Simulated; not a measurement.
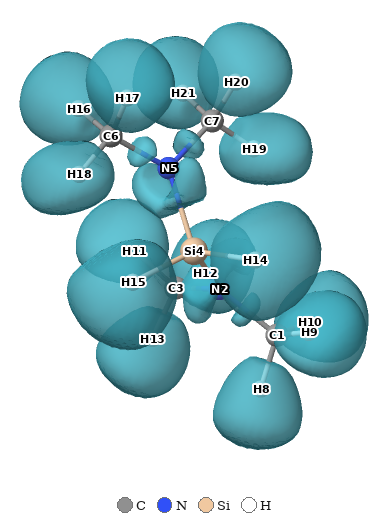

C4H14N2Si (SMILES CN(C)[SiH2]N(C)C). Isosurface of the ELF at 0.85 (cyan), seen at an oblique angle. Only the valence region is drawn (cores and ρ < 0.01 e/Å³ removed).

Geometry: PBE0-D4/def2-TZVP.

Method: isolated molecule in a Gaussian basis; Hartree-Fock.

```tsv
atom	x (Å)	y (Å)	z (Å)
C	1.0620	-1.9168	-1.6282
N	0.4006	-0.7425	-1.1231
C	0.6016	0.4343	-1.9301
Si	-0.7819	-0.7790	0.1167
N	-0.5709	0.5728	1.1486
C	-1.6623	1.3187	1.7176
C	0.7109	0.8733	1.7344
H	0.7007	-2.2018	-2.6271
H	0.8975	-2.7631	-0.9587
H	2.1454	-1.7531	-1.7072
H	0.1071	1.2945	-1.4739
H	1.6702	0.6724	-2.0187
H	0.2057	0.3119	-2.9488
H	-0.5875	-2.1224	0.7403
H	-2.2042	-0.6589	-0.3239
H	-1.4966	2.3994	1.6102
H	-1.7937	1.1131	2.7900
H	-2.5971	1.0698	1.2121
H	1.4976	0.3042	1.2347
H	0.7435	0.6339	2.8073
H	0.9517	1.9395	1.6276
```

Describe the localisation domains.

The surface consists of four regions between bonded C–N atoms (shared pairs), two regions between bonded N–Si atoms (shared pairs) and 14 regions around hydrogen nuclei.

Values along some short contacts:
C–N (1.44 Å): the ELF peaks at about 0.95 between the atoms (a shared electron pair). Si–N (1.71 Å): the ELF peaks at about 0.95 between the atoms: a polar covalent bond.

Run time: the run behind this (21 atoms in its input) took 63 s on one thread of Arm Neoverse N1. Command: `dft run in.yaml --threads 1 --pin off --max-ram 3480MiB --events-out events.jsonl --progress --plain --runs-dir runs`. The host was shared with other jobs. The program was a development build.
